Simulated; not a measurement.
# Random fluorite-type alloy of CaF2 and CdF2 (96 atoms): cheaper and dearer calculations compared, part 3 of 3

One fixed geometry of random fluorite-type alloy of CaF2 and CdF2 (96 atoms) is solved on a ladder of settings. A setting counts as converged where the r.m.s. difference of forces stays under 1 % of the r.m.s. force.

Kohn-Sham DFT, PBE, PAW (set soft_2), plane waves.

The cell: 24 Cd, 64 F and 8 Ca. The host structure and its lattice constant were typed by rule, without a check against the phase diagram. Only the Γ point is sampled, in a cell whose shortest periodic width is 11 Å.

So far. Step 7 (Spin polarised): Forces differ from the reference by 0.011 meV/Å r.m.s., 0.0012 % of their size. It took 56 s and 15 cycles; the reference's time can't be set against it, since the two runs asked for unlike analyses. The run ended on the unpolarised solution; from a start without moments that doesn't show that none is preferred.

## Step 10: What the reference run shows

With the settings judged, the reference run is read for its physics.

Length of the force by element:

```
element  coordination  atoms  mean length of the force (eV/Å)  spread  least  most
     Ca           all      8                             1.95    1.05  0.895  4.40
     Cd           all     24                             1.39   0.561  0.305  2.47
      F           all     64                             1.16   0.707  0.213  4.03
```

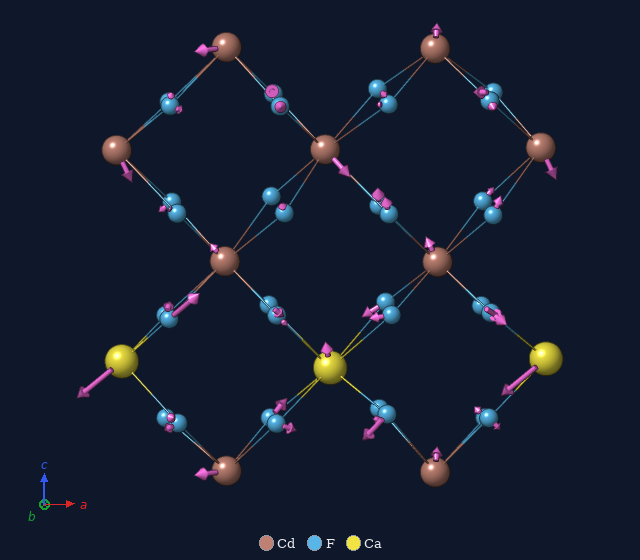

Forces as arrows; the longest in the cell is 4.40 eV/Å. Drawn is a slice 4 Å thick, seen along the normal of the ac plane.

Löwdin charges by element (they lack the spilled electrons, 0.052 e an atom on average):

```
element  coordination  atoms  mean charge (e)  spread   least    most
     Ca           all      8             1.73  0.0023    1.73    1.74
     Cd           all     24             1.55  0.0069    1.54    1.57
      F           all     64           -0.721  0.0117  -0.746  -0.701
```

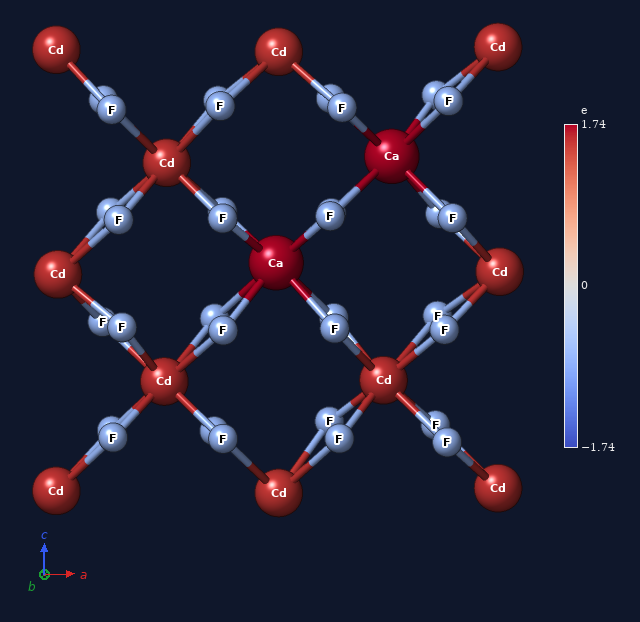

Atoms coloured by Löwdin charge. Drawn is a slice 4 Å thick, seen along the normal of the ac plane.

Charge against the make-up of the first shell:

```
Cd neighbours of F  atoms  mean charge (e)
                 1      1           -0.743
                 2     13           -0.737
                 3     35           -0.722
                 4     15           -0.705
```

Density of states as counts of states in windows of 1 eV (from the Fermi level), total and the larger projections:

```
from (eV)  to (eV)  total    F p   Cd d  Cd s
      -10       -9    0.0    0.0    0.0   0.0
       -9       -8    2.9    0.7    2.2   0.0
       -8       -7  105.4   21.0   83.5   0.5
       -7       -6  124.7   14.8  108.6   0.7
       -6       -5   49.7   31.4   12.9   4.5
       -5       -4   91.0   77.9    8.5   2.1
       -4       -3  116.4  103.4    9.8   0.5
       -3       -2  112.3  100.2   10.9   0.1
       -2       -1   21.4   18.8    2.5   0.0
       -1        1    0.0    0.0    0.0   0.0
        1        2    2.0    0.1    0.0   1.3
        2        3    2.0    0.3    0.0   1.4
        3        4    9.9    1.7    0.0   6.7
        4        5   18.0    3.3    0.0  12.7
```

Between -26 and -10 eV lie 176 more states.

The stored curve holds about 800 of the 1008 electrons; the rest, give or take the few that broadening carries across the Fermi level, lie in deeper levels below its range.

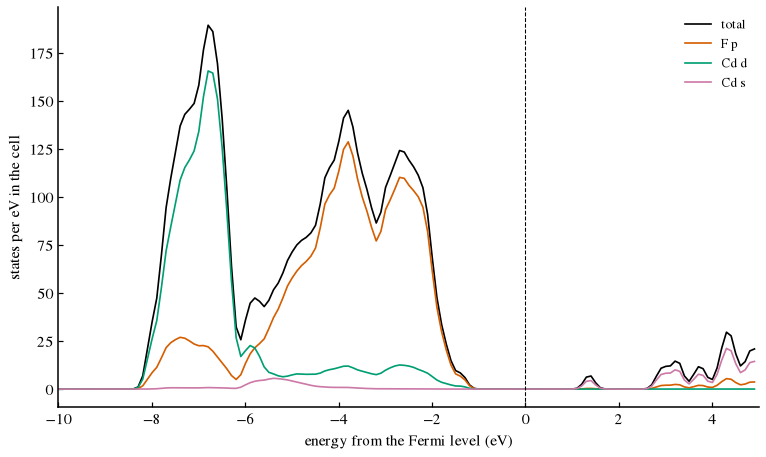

Total and projected density of states, with the broadening of the input.

The levels nearest the highest filled one (over half full), pooled over k-points and spins:

```
level less the highest filled one (eV)  occupation
                                -0.508           2
                                -0.492           2
                                -0.402           2
                                -0.349           2
                                -0.232           2
                                     0           2
                                  2.73           0
                                  4.24           0
                                  4.40           0
                                  4.60           0
                                  4.66           0
                                  5.03           0
```

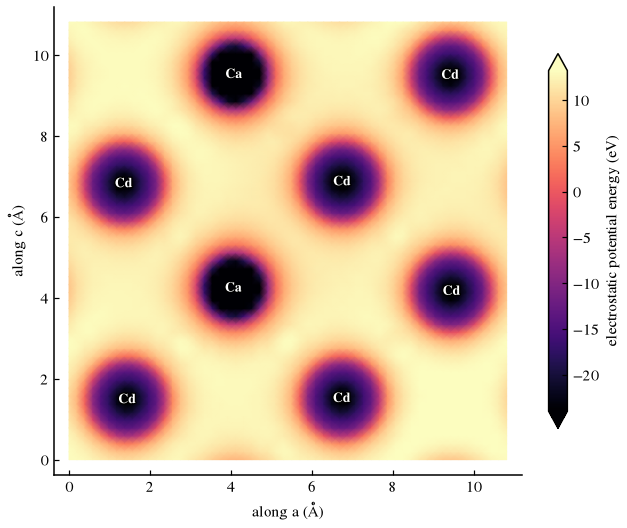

Electrostatic potential energy in the ac plane at fractional y = 0.003, with atoms of Cd and Ca within 0.2 Å of it. With pseudopotentials it is smooth inside the atoms' cores, unlike the true potential. The map starts off the cell's origin, so that atoms lie inside it.

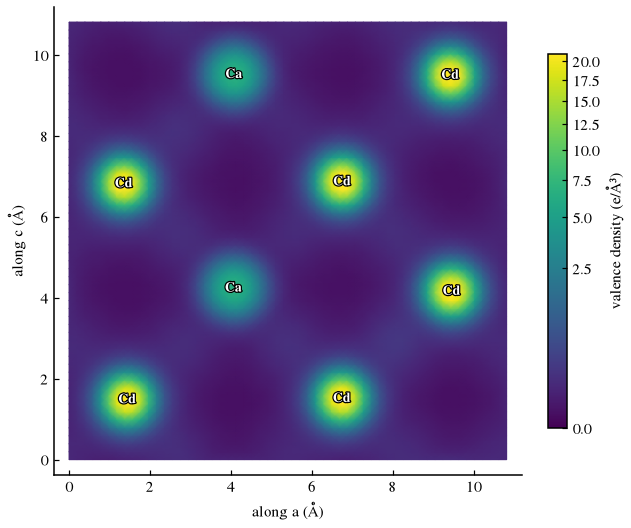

Valence density in the ac plane at fractional y = 0.003, with atoms of Cd and Ca within 0.2 Å of it. It is the smooth field of the valence electrons, not physical close to the nuclei. The map starts off the cell's origin, so that atoms lie inside it. The colour scale is stretched toward low values.

Mean Löwdin charges: Ca +1.73, Cd +1.55, F -0.72 e (they miss 0.49 % of the electrons, so they add up to more than the cell's charge). The charge on F changes by +0.015 e for each Cd neighbour that takes the place of another kind, on average. The largest share in the top eV of filled states is F p (90 % of the projected weight), and in the lowest eV of empty states Cd s (66 % of the projected weight).

## Step 11: Local order

These statistics describe the geometry on which the runs were made.

Density 5.56 g/cm³, 13.18 Å³ an atom.

Pair distribution functions g(r), in bins of 0.2 Å:

```
r (Å)  total   F-F  F-Cd  F-Ca  Cd-Cd  Cd-Ca  Ca-Ca
 1.90   0.03  0.00  0.00  0.27   0.00   0.00   0.00
 2.10   0.74  0.00  1.73  1.51   0.00   0.00   0.00
 2.30   2.87  0.09  6.58  5.72   0.00   0.00   0.00
 2.50   2.00  1.36  3.13  3.19   0.00   0.00   0.00
 2.70   1.68  3.50  0.14  0.70   0.00   0.00   0.00
 2.90   0.66  1.48  0.00  0.00   0.00   0.00   0.00
 3.10   0.01  0.03  0.00  0.00   0.00   0.00   0.00
 3.30   0.00  0.00  0.00  0.00   0.00   0.00   0.00
 3.50   0.16  0.31  0.00  0.00   0.00   0.20   1.23
 3.70   1.73  2.61  0.00  0.00   5.16   5.72   1.17
 3.90   2.06  2.88  0.00  0.00   6.96   7.47   5.29
 4.10   0.38  0.66  0.06  0.06   0.32   0.96   0.95
 4.30   1.06  0.03  2.24  2.68   0.00   0.00   0.00
 4.50   2.77  0.77  5.64  5.03   0.00   0.00   0.00
 4.70   1.38  1.62  1.42  1.67   0.00   0.00   0.00
 4.90   0.20  0.43  0.04  0.00   0.00   0.00   0.00
 5.10   0.09  0.18  0.00  0.00   0.13   0.10   0.00
 5.30   0.44  0.62  0.00  0.00   1.35   1.67   1.12
 5.50   0.49  0.69  0.04  0.07   1.40   1.74   1.03
 5.70   0.67  0.32  1.13  1.17   0.22   0.08   0.00
 5.90   2.24  1.74  3.32  3.23   0.00   0.00   0.00
 6.10   1.57  2.60  0.92  0.96   0.00   0.00   0.00
 6.30   0.43  0.89  0.03  0.02   0.09   0.19   1.18
 6.50   1.08  1.61  0.00  0.00   3.57   2.79   2.94
 6.70   1.52  2.06  0.17  0.26   4.75   4.35   5.96
 6.90   1.15  0.39  2.09  1.96   0.45   0.56   0.68
 7.10   1.09  0.00  2.50  2.25   0.00   0.00   0.00
 7.30   0.21  0.05  0.34  0.63   0.03   0.10   0.00
```

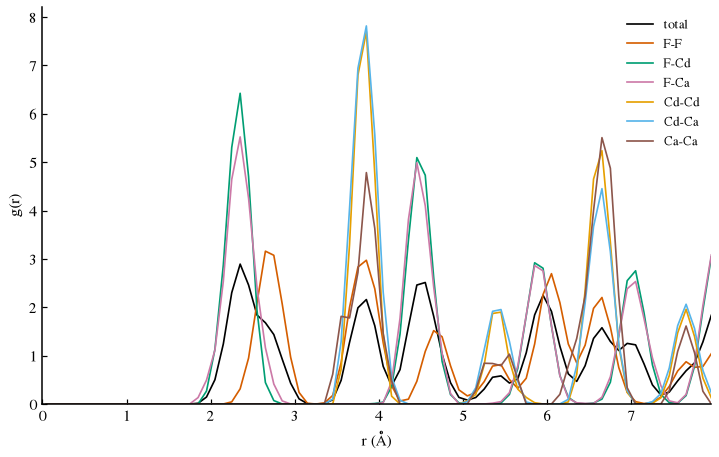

Pair distribution functions, lightly smoothed.

Bonds by pair of elements; cutoffs follow the first minimum of g(r), held within bounds set by covalent radii, and pairs that aren't listed don't count as bonded:

```
pair A-B  cutoff (Å)  bonds  mean length (Å)  spread (Å)  shortest (Å)  B about A  A about B
    F-Cd        2.91    192             2.34       0.121          2.04          3          8
    F-Ca        3.08     64             2.37       0.151          1.92          1          8
```

How many atoms have how many bonded neighbours:

```
element  mean   4   8
     Ca     8   0   8
     Cd     8   0  24
      F     4  64   0
```

Bond angles (no mean is given where the spread exceeds 20°):

```
  angle  count  mean (°)  spread (°)
 F-Cd-F    672         -           -
 F-Ca-F    224         -           -
Cd-F-Cd    208       110         4.2
Ca-F-Cd    160       109         4.9
Ca-F-Ca     16       107         4.1
```

First main peaks of g(r), for some of the pairs, lie near 2.69 Å (F-F), 2.33 Å (F-Cd), 2.33 Å (F-Ca), 3.82 Å (Cd-Cd), 3.82 Å (Cd-Ca) and 3.82 Å (Ca-Ca). Counting bonds as in the table, all Ca atoms have 8, all Cd atoms have 8 and all F atoms have 4 bonded neighbours.

The surroundings of Ca28, which bears the longest force, nearest first, numbered as they follow in the input and with coordinates relative to it.

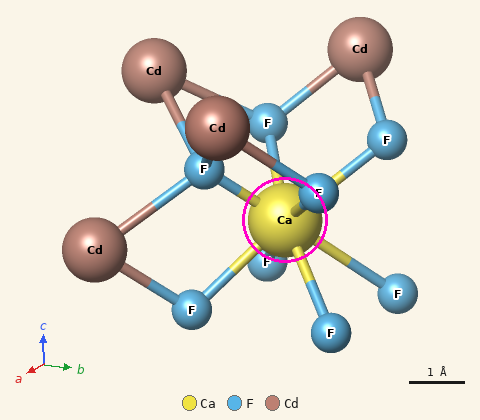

The atoms of the table, within 3.7 Å (arrows a, b, c point along x, y, z); some may hide others; the central atom is ringed.

```
atom      x      y      z  distance (Å)  bonds  Löwdin charge (e)     Fx     Fy  Fz (eV/Å)
Ca28   0.00   0.00   0.00          0.00      8               1.74  -2.92   1.94      -2.66
 F36   1.14  -1.01   1.17          1.92      4              -0.73   2.06  -2.74       2.12
 F29   1.22   1.42   1.04          2.15      4              -0.75   0.30   0.87       0.69
 F80  -1.49  -1.16   1.28          2.28      4              -0.73   0.89  -1.10      -0.65
 F26   1.35  -1.24  -1.48          2.36      4              -0.72  -0.69   0.63      -0.44
 F75  -1.56   1.30   1.25          2.38      4              -0.72   1.54   1.59      -1.08
 F78  -1.55  -1.29  -1.39          2.45      4              -0.72   0.54   0.09      -0.57
 F33   1.24   1.60  -1.59          2.58      4              -0.73   0.32  -0.82       0.09
 F83  -1.45   1.48  -1.63          2.64      4              -0.71  -0.50  -0.19       0.53
Cd31   2.54  -2.56  -0.16          3.61      8               1.56   0.52  -0.71       0.64
Cd46   2.64   0.15   2.52          3.66      8               1.56  -0.65  -0.13       0.79
Cd37  -0.07  -2.69   2.49          3.67      8               1.55   0.06   0.85       0.52
Cd94  -2.76   0.10   2.48          3.71      8               1.57  -0.60  -0.23       1.30
```

The column of bonds counts only the pairs F-Cd within 2.91 Å, F-Ca within 3.08 Å; other neighbours, such as metal atoms beside each other in a compound, aren't counted, and periodic images can show an atom twice.

## Step 12: Summary of results

- free energy per atom: -2754.5954 eV/atom
- density: 5.556 g/cm³
- pressure: 7.813 GPa
- r.m.s. force component: 0.8569 eV/Å
- gap (highest filled to lowest empty level): 2.733 eV
- wall time of the 7 DFT runs: 6.2 min

Tightening the reference moves its forces by 0.070 % with a cutoff of 600 eV and 0.001 % with the preset high at the same cutoff, within the tolerance. No finished run tests a denser k-mesh on its own, so convergence there is open. Of the other numerical variants, cutoff 350 eV (0.85 %) stays within 1 % of the reference. Among the changes of functional, dispersion, potentials or spin set against this reference that can be judged, r2SCAN+rVV10 (500 eV) moves the forces most, by 44 meV/Å r.m.s. (5.2 %). Left aside here: spin polarised (0.011 meV/Å).

Between filled and empty levels lie 2.73 eV at Γ alone; the mesh holds the band edges only if they fold onto it, so the gap at this level can be narrower or closed, while semilocal functionals tend to narrow gaps against experiment. Counting bonds as in the table, all Ca atoms have 8, all Cd atoms have 8 and all F atoms have 4 bonded neighbours.

Caveats: The geometry was built by rule, was displaced at random and isn't relaxed at this level: its force components are 0.86 eV/Å r.m.s. The pressure of 7.8 GPa belongs to a cell and atoms that aren't relaxed at this level.

Measured cost of this study's runs, whether or not they are used above (SCF and DOS, CaCd3F8, 96 atoms, k-mesh 1×1×1), all on 4 threads of Arm Neoverse V2, shared host:

| level | cutoff | runs | wall time |
| --- | --- | --- | --- |
| PBE | 420 eV | 2 | 36 to 37 s each |
| PBE | 600 eV | 1 | 52 s |
| r2SCAN+rVV10 | 500 eV | 1 | 2.2 min |
| RPBE | 420 eV | 1 | 34 s |
| PBE, spin-polarised | 420 eV | 1 | 56 s |
| PBE | 350 eV | 1 | 27 s |

[Logs are printed without paths, hosts, clocks, repeated set-up lines and the standing remarks that a program may print on its own settings, such as how far it seeks lower states.]

[Hosts, paths, dates, database ids (printed as entryN), source tags and the programs' standing remarks are cut or masked in the printed files.]
